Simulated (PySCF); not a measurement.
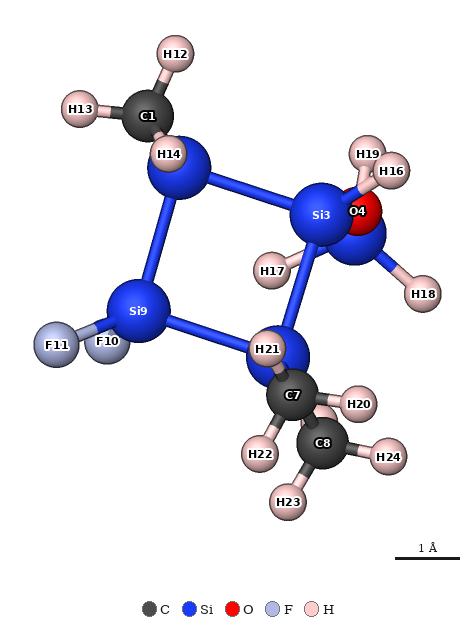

Fig. 1: The structure (ball-and-stick view, seen at a tilt; atoms are numbered from 1 in the order of the input). Bond lengths as drawn: C–H 1.09 Å, C–Si 1.91 Å, F–Si 1.62 Å, H–Si 1.46 to 1.48 Å, O–Si 1.61 to 1.65 Å and Si–Si 2.36 to 2.40 Å.

**Run report: C3H14F2OSi5, NMR shielding calculation**

System: C3H14F2OSi5, SMILES C[Si@H]1[Si@H](O[SiH3])[Si](C)(C)[Si]1(F)F.
Method: GIAO PBE0/pcSseg-1 NMR shielding, non-relativistic, gas phase (PySCF 2.14.0).

The geometry comes from this level: GFN2-xTB. Figures and captions count atoms from 1; the log counts them from 0 in places.

### Output
```
coarse grid: 23320 points
cycle   1  E = -1843.8858321208  dE =  8.321e-01  |g| = 1.160e+00  |ddm| = 4.714e+00
cycle   2  E = -1843.4434760748  dE =  4.424e-01  |g| = 1.932e+00  |ddm| = 3.764e+00
cycle   3  E = -1844.1275733255  dE = -6.841e-01  |g| = 1.760e-01  |ddm| = 2.994e+00
cycle   4  E = -1844.1335254099  dE = -5.952e-03  |g| = 7.582e-02  |ddm| = 2.827e-01
cycle   5  E = -1844.1347187218  dE = -1.193e-03  |g| = 1.922e-02  |ddm| = 9.309e-02
cycle   6  E = -1844.1348013172  dE = -8.260e-05  |g| = 4.906e-03  |ddm| = 2.925e-02
cycle   7  E = -1844.1348055522  dE = -4.235e-06  |g| = 1.289e-03  |ddm| = 6.054e-03
final grid: 202880 points
cycle   8  E = -1844.2157182003  dE = -3.754e-05  |g| = 1.104e-02  |ddm| = 2.868e-02
cycle   9  E = -1844.2156915423  dE =  2.666e-05  |g| = 1.562e-02  |ddm| = 2.603e-02
cycle  10  E = -1844.2157447377  dE = -5.320e-05  |g| = 1.615e-03  |ddm| = 1.748e-02
cycle  11  E = -1844.2157452260  dE = -4.883e-07  |g| = 3.428e-04  |ddm| = 2.112e-03
cycle  12  E = -1844.2157452498  dE = -2.374e-08  |g| = 7.873e-05  |ddm| = 4.595e-04
cycle  13  E = -1844.2157452514  dE = -1.636e-09  |g| = 2.098e-05  |ddm| = 1.685e-04
cycle  14  E = -1844.2157452515  dE = -1.241e-10  |g| = 5.933e-06  |ddm| = 4.059e-05
```

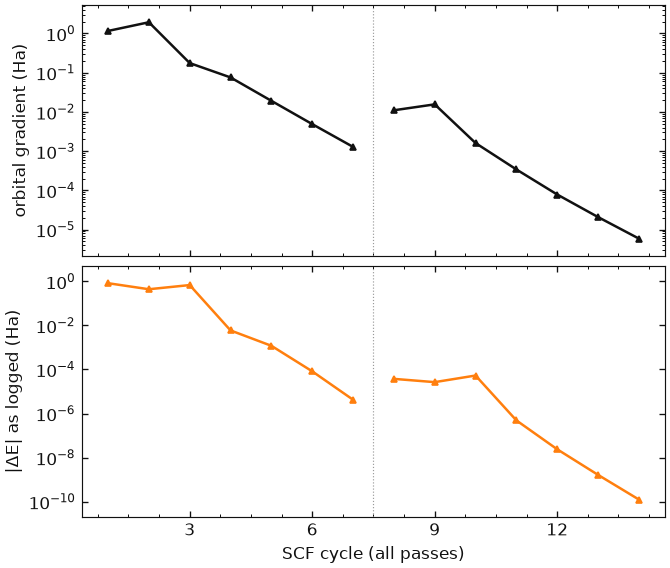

Fig. 2: Convergence of the self-consistent field: orbital gradient and size of the energy change against the SCF cycle. The dotted line marks the change from a coarse to the final integration grid. The first 7 cycles use a coarse grid, the final grid takes over at cycle 8, and the field converges after 14 cycles in all.

```
converged SCF energy = -1844.2157452515

GIAO shielding tensors (ppm)
atom      isotropic    diamagn.    paramagn.     s11        s22        s33       span
  0 C      199.398     252.918     -53.519    190.446    200.310    207.440     16.994
  1 Si     397.684     884.700    -487.015    346.135    401.833    445.086     98.951
  2 Si     362.647     881.905    -519.258    278.863    334.494    474.583    195.719
  3 O      356.049     402.490     -46.440    261.247    392.127    414.774    153.527
  4 Si     391.216     881.260    -490.044    349.607    361.447    462.593    112.986
  5 Si     351.078     884.789    -533.711    296.084    363.923    393.226     97.142
  6 C      192.720     254.101     -61.382    190.443    192.774    194.942      4.499
  7 C      189.069     254.759     -65.690    186.085    189.687    191.434      5.349
  8 Si     291.719     877.269    -585.551    191.590    308.382    375.184    183.594
  9 F      333.138     470.051    -136.914    235.552    315.808    448.053    212.502
 10 F      311.108     468.508    -157.399    228.854    321.519    382.952    154.097
 11 H       31.454      29.500       1.954     26.072     28.487     39.803     13.730
 12 H       31.432      28.916       2.516     26.001     28.502     39.791     13.790
 13 H       31.874      32.841      -0.967     26.644     30.982     37.997     11.353
 14 H       26.820      32.148      -5.328     23.524     25.140     31.796      8.272
 15 H       25.518      30.958      -5.440     21.784     24.890     29.881      8.097
 16 H       26.708      32.215      -5.506     22.838     26.856     30.431      7.593
 17 H       26.753      30.102      -3.348     23.279     25.157     31.823      8.544
 18 H       26.753      29.159      -2.406     23.017     24.678     32.565      9.547
 19 H       31.436      31.200       0.236     26.688     28.623     38.998     12.310
 20 H       31.664      32.809      -1.145     26.454     30.149     38.389     11.935
 21 H       31.391      30.599       0.792     26.704     28.476     38.993     12.289
 22 H       31.045      30.895       0.150     26.507     28.099     38.530     12.023
 23 H       31.184      31.596      -0.413     26.933     27.935     38.683     11.750
 24 H       30.911      34.064      -3.153     25.908     29.485     37.341     11.433
```

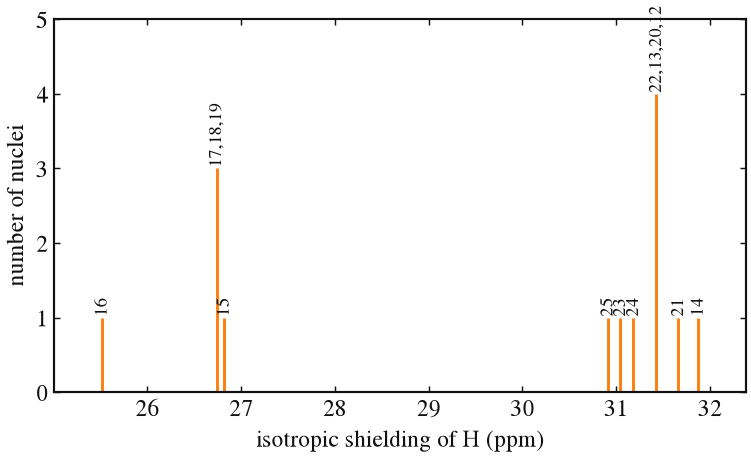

Fig. 3: Isotropic shieldings of the hydrogen nuclei in this fixed geometry, labelled by atom number; shielding grows to the right, so chemical shift grows to the left. The least shielded is H16 (25.5 ppm), the most shielded H14 (31.9 ppm).

This output came from the following input.

### Input
```
{"job": {"xc": "PBE0", "basis": "pcSseg-1", "kind": "nmr", "pop": false}, "charge": 0, "multiplicity": 1}
C      3.245509    -1.394276     0.603989
Si     1.987841     0.001948     0.936129
Si     0.822937     0.606458    -1.044296
O      0.407105     2.191951    -0.904415
Si    -0.274254     3.446175    -0.157045
Si    -1.093150    -0.670378    -0.379076
C     -1.296872    -2.336493    -1.297534
C     -2.793241     0.208486    -0.393838
Si    -0.042751    -0.886563     1.740245
F     -0.728164     0.063521     2.859740
F     -0.099578    -2.247160     2.621225
H      4.118301    -1.034945     0.067861
H      3.594119    -1.849655     1.525543
H      2.796859    -2.180925     0.003679
H      2.715274     0.989981     1.762756
H      1.410647     0.639478    -2.393766
H     -0.625367     3.023538     1.200230
H     -1.463463     3.794673    -0.933452
H      0.727394     4.508113    -0.162843
H     -1.601993    -2.193896    -2.329755
H     -0.361107    -2.887050    -1.307966
H     -2.040123    -2.969272    -0.822173
H     -3.552093    -0.342770     0.157159
H     -3.162123     0.352963    -1.406638
H     -2.702641     1.190242     0.063377
```

The first line tells a small driver script what to run in PySCF; the rest is the geometry in Å.

Run as:
```bash
OMP_NUM_THREADS=1 python <driver script> task.json out
```

### Key numbers

```tsv
quantity	value
outcome	converged
total energy	−1844.215745 hartree
HOMO	−6.76 eV
LUMO	−2.11 eV
dipole moment	2.72 D
isotropic shielding, C	189.1 to 199.4 ppm
isotropic shielding, Si	291.7 to 397.7 ppm
isotropic shielding, O	356.0 ppm
isotropic shielding, F	311.1 to 333.1 ppm
isotropic shielding, H	25.5 to 31.9 ppm
hardware	1 CPU thread, shared host
wall time	78 s
peak memory	1.6 GiB
```

Hardware: one thread of Intel Xeon 6975P-C. The machine was shared with other jobs.
